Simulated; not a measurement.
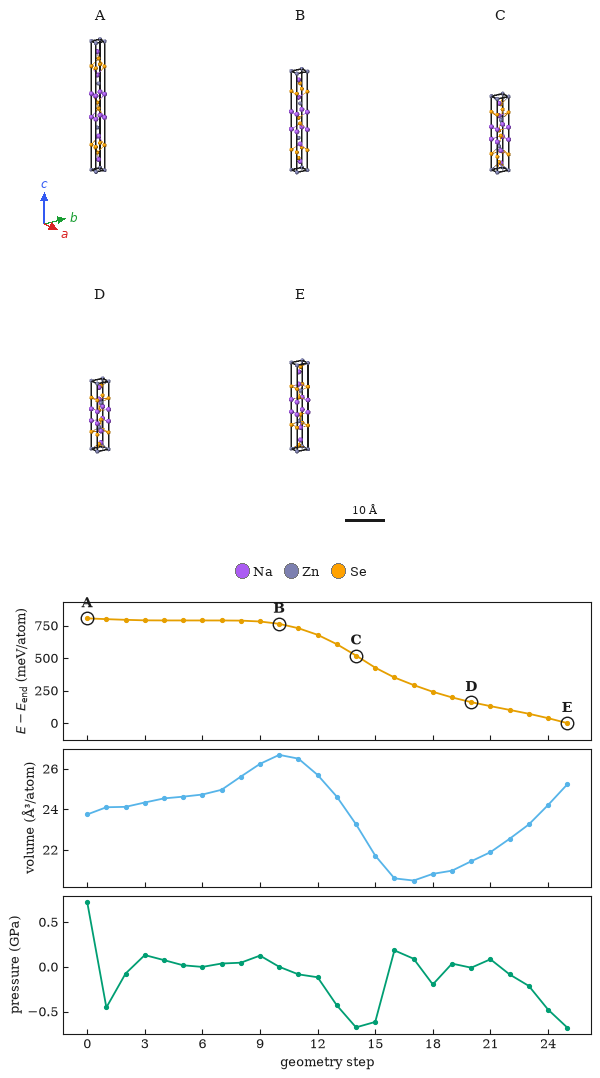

Frames of a relaxation of crystalline Na2ZnSe2 (built on the Y2GeI2-166 type type), marked on the history of the run. The picture is a ball-and-stick view of the conventional cell (3 times the calculation's cell), seen slightly off an axis. Lengths and directions refer to the drawn axes.

All numbers below come from an electronic-structure code, DFT, r2SCAN+rVV10, plane waves, PAW. Settings: plane-wave cutoff 500 eV; k-point mesh 8 × 8 × 8; occupations fermi dirac; smearing width 0.03 eV; no spin polarisation; cell and atoms relaxed; force threshold 0.01 eV/Å; at most 120 steps.

**What happens along the run?**

The run was cut off at its time limit before the relaxation converged, so the last structure is only a point on the way. After 25 geometry steps the energy has fallen by 806 meV per atom. Largest force component: 0.5 eV/Å at the start, 0.11 eV/Å at the end. Pressure: 0.73 GPa at the start and −0.68 GPa at the end. The largest moves relative to the cell, 1.85 Å, are those of Se atoms. By element the largest moves are Se 1.85 Å, Na 0.44 Å. Zn stays in place. The drawn cell changes as follows: a = b 3.484 → 4.389 Å (+26.0 %), c 33.883 → 22.687 Å (−33.0 %); the volume changes by +6.3 %. Among the contacts that change: Na–Se 7.281 → 3.468 Å, Na–Na 6.156 → 3.240 Å, Se–Se 2.747 → 5.560 Å, Se–Zn 5.123 → 2.851 Å. New bonds form: Se–Zn (5.12 → 2.85 Å). Bonds break: Se–Se (2.75 → 5.56 Å). Among the angles between lasting bonds that change: Se–Na–Se 72.7° → 110.3°, Na–Se–Na 72.7° → 110.3°. The space group stays R-3m (No. 166). Cost: 12 min on 2 threads of Arm Neoverse V1, on a shared host, peak memory 0.97 GiB. From step 0 to 10: Se atoms move most (0.22 Å), volume +12.4 %, energy −42.2 meV per atom. From step 10 to 14: Se atoms move most (0.21 Å), volume −12.8 %, energy −244 meV per atom. From step 14 to 20: Se atoms move most (0.60 Å), volume −7.8 %, energy −359 meV per atom. From step 20 to 25: Se atoms move most (0.65 Å), volume +17.7 %, energy −161 meV per atom.

```csv
step,"E − E(0), meV/atom","largest force component, eV/Å","pressure, GPa","volume, Å³/atom"
0,0.00,0.4985,0.73,23.743
1,-6.17,0.1706,-0.45,24.099
2,-11.34,0.0585,-0.08,24.119
3,-15.31,0.0237,0.13,24.333
4,-16.05,0.0336,0.07,24.536
5,-16.15,0.0180,0.02,24.622
6,-16.22,0.0079,0.00,24.726
7,-16.34,0.0060,0.04,24.961
8,-17.45,0.0808,0.05,25.610
9,-24.24,0.1319,0.13,26.240
10,-42.16,0.1592,0.00,26.684
11,-76.00,0.2447,-0.08,26.498
12,-126.73,0.5634,-0.12,25.694
13,-198.72,0.8970,-0.43,24.622
14,-286.30,1.2402,-0.68,23.259
15,-379.53,1.5269,-0.62,21.713
16,-454.99,1.5446,0.18,20.589
17,-513.33,1.3637,0.09,20.481
18,-565.22,1.1756,-0.20,20.811
19,-608.54,0.9234,0.04,20.969
20,-644.84,0.7210,-0.01,21.433
21,-675.51,0.5432,0.08,21.882
22,-704.55,0.4463,-0.09,22.543
23,-734.11,0.3532,-0.21,23.251
24,-767.98,0.2568,-0.48,24.206
25,-805.88,0.1127,-0.68,25.228
```
